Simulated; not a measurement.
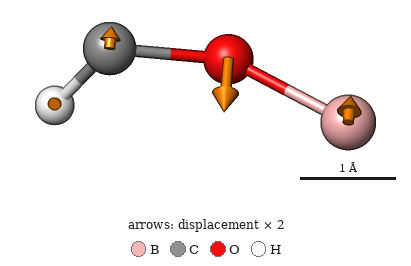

A relaxation of CHBO. The starting structure is drawn; orange arrows show the displacements, 2 times their true length. The two geometries are superimposed by the best rigid fit.

The picture is a ball-and-stick view, seen at a tilt.

Theory: RKS PBE-D4/def2-SVP. Settings: force threshold 0.03 eV/Å; at most 250 steps.

Which element moves most?

Answer. Oxygen: up to 0.33 Å, against 0.17 Å for boron.

What happened in the run?

Answer. The atom that moves furthest after the best rigid fit is the O atom (0.33 Å). Largest moves by element: O 0.33 Å, B 0.17 Å, C 0.12 Å, H 0.05 Å. Some distances before and after: B–O 1.500 → 1.336 Å, C–H 1.060 → 1.137 Å, C–O 1.276 → 1.321 Å. Bond angles that change, for instance: B–O–C 143.8° → 164.4°, O–C–H 111.9° → 103.1°. After 5 accepted moves (6 points after the start) the energy has fallen by 0.578 eV. The largest force component goes from 3 to 0.0012 eV/Å. The line search rejected the trial step at point 2 of the run, counted from 0. The run took 2.9 s on 2 threads of Intel Xeon Platinum 8488C, with other jobs on the host.
